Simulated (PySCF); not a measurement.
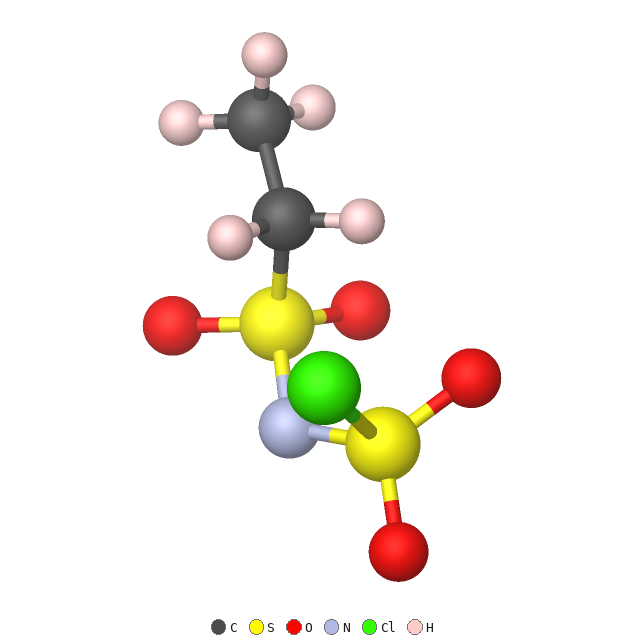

Charge −1, singlet. The geometry was computed by an optimisation with PBE0-D3(BJ)/def2-SVP. No frequency run is at hand to confirm it as a minimum.

Description:

It has 15 atoms: 2 carbon, 5 hydrogen, 1 chlorine, 1 nitrogen, 4 oxygen and 2 sulfur (C2H5ClNO4S2(-)). Its SMILES string is `CCS(=O)(=O)[N-]S(=O)(=O)Cl`. It has no ring. This geometry has C1 symmetry. Coordination: 2 C tetrahedral; 2 S tetrahedral; 1 N bent.

The parts below concern this one geometry. Atoms keep their numbers from picture to picture.

**Electronic properties**

No frequency run is at hand to confirm it as a minimum. Method: PBE0/pcSseg-1 in chloroform (IEF-PCM) (PySCF 2.14.0).

Computed properties:

- HOMO energy (Kohn–Sham orbital): −7.07 eV
- LUMO energy (Kohn–Sham orbital): −0.87 eV
- HOMO–LUMO gap: 6.20 eV

**Bond orders**

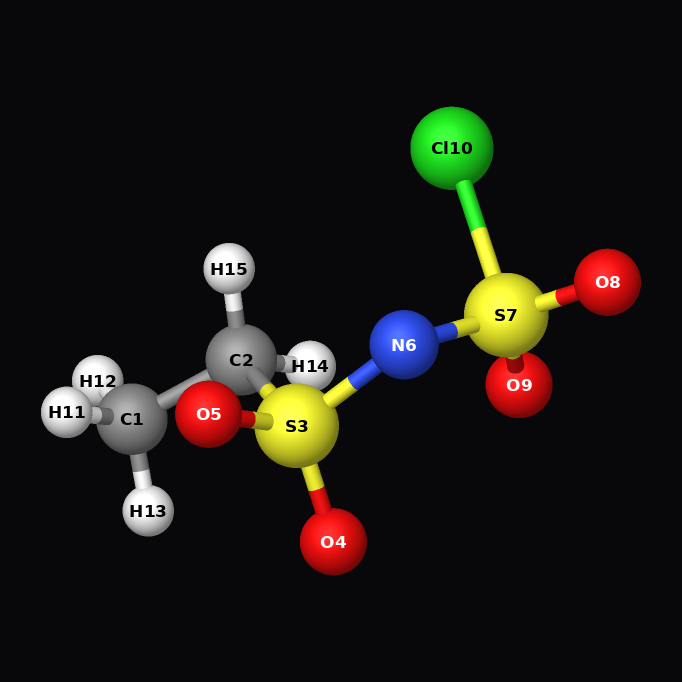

Every bond is drawn as one stick. No frequency run is at hand to confirm it as a minimum. Method: PBE0/pcSseg-1 in chloroform (IEF-PCM) (PySCF 2.14.0).

Question: Which bond has the lowest Mayer bond order?

Answer: S7–Cl10, 0.68, at 2.223 Å.

List the Mayer bond orders of C1–C2, C1–H11, C1–H12, C1–H13, C2–S3, C2–H14, C2–H15, S3–O4, S3–O5, S3–N6, N6–S7, S7–O8, S7–O9, S7–Cl10.

| bond | Mayer order | length (Å) |
| --- | --- | --- |
| C1–C2 | 1.04 | 1.514 |
| C1–H11 | 0.96 | 1.100 |
| C1–H12 | 0.96 | 1.101 |
| C1–H13 | 0.96 | 1.100 |
| C2–S3 | 0.91 | 1.797 |
| C2–H14 | 0.91 | 1.099 |
| C2–H15 | 0.91 | 1.099 |
| S3–O4 | 1.70 | 1.464 |
| S3–O5 | 1.68 | 1.463 |
| S3–N6 | 1.01 | 1.641 |
| N6–S7 | 1.29 | 1.564 |
| S7–O8 | 1.73 | 1.450 |
| S7–O9 | 1.68 | 1.459 |
| S7–Cl10 | 0.68 | 2.223 |

**NMR shielding**

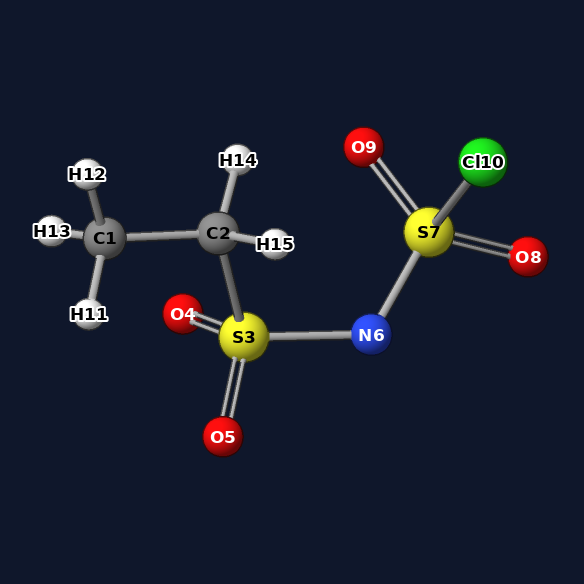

The questions are on isotropic NMR shieldings of the C atoms. No frequency run is at hand to confirm it as a minimum. Level of theory: GIAO PBE0/pcSseg-1 NMR shielding, non-relativistic, gas phase (PySCF 2.14.0).

List the isotropic NMR shieldings of the C atoms.

| atom | σ (ppm) |
| --- | --- |
| C1 | 176.4 |
| C2 | 134.7 |

**Charges**

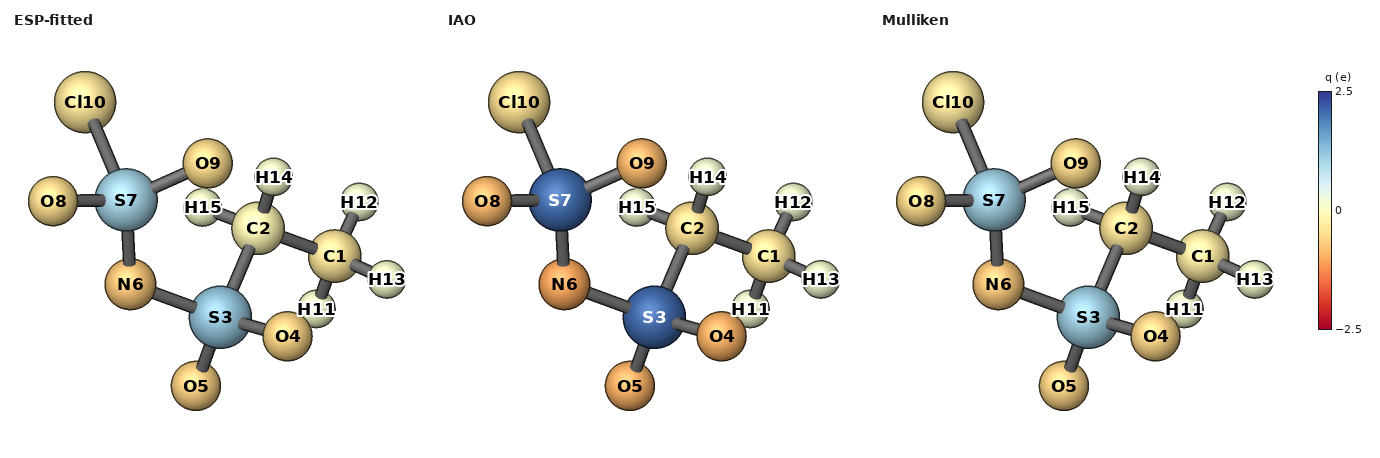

Atomic charges of one calculation by 3 schemes, on one colour scale. No frequency run is at hand to confirm it as a minimum. Method: PBE0/pcSseg-1 in chloroform (IEF-PCM) (PySCF 2.14.0).

Question: Which scheme gives the most polar picture (largest mean size of the charges)?

Answer: The IAO charges are the largest in size here, and the ESP-fitted charges the smallest.

Question: On which atom do the schemes disagree most?

Answer: On S7 (from 1.05 to 2.04 e).

List the charges (e), one line for each set of equivalent atoms.

```
atom  ESP-fitted    IAO  Mulliken
  C1       −0.39  −0.42     −0.29
  C2       −0.11  −0.46     −0.41
  S3        1.18   2.07      1.10
  O4       −0.59  −0.92     −0.59
  O5       −0.62  −0.92     −0.60
  N6       −0.71  −1.03     −0.69
  S7        1.05   2.04      1.09
  O8       −0.49  −0.84     −0.52
  O9       −0.52  −0.85     −0.53
Cl10       −0.37  −0.45     −0.34
 H11        0.12   0.15      0.13
 H12        0.14   0.15      0.14
 H13        0.10   0.15      0.13
 H14        0.09   0.17      0.18
 H15        0.10   0.17      0.18
```

Mulliken values depend strongly on the basis set and can even reverse the polarity of a bond.

Wall-clock times with 15 atoms in the input: PBE0/pcSseg-1 NMR shielding (2 runs), 50 to 52 s each; PBE0-D3(BJ)/def2-SVP geometry optimisation, 6.3 min. They ran on one thread of Intel Xeon Platinum 8488C. This isn't a like-for-like benchmark. The hosts were shared with other jobs, which can slow a run.
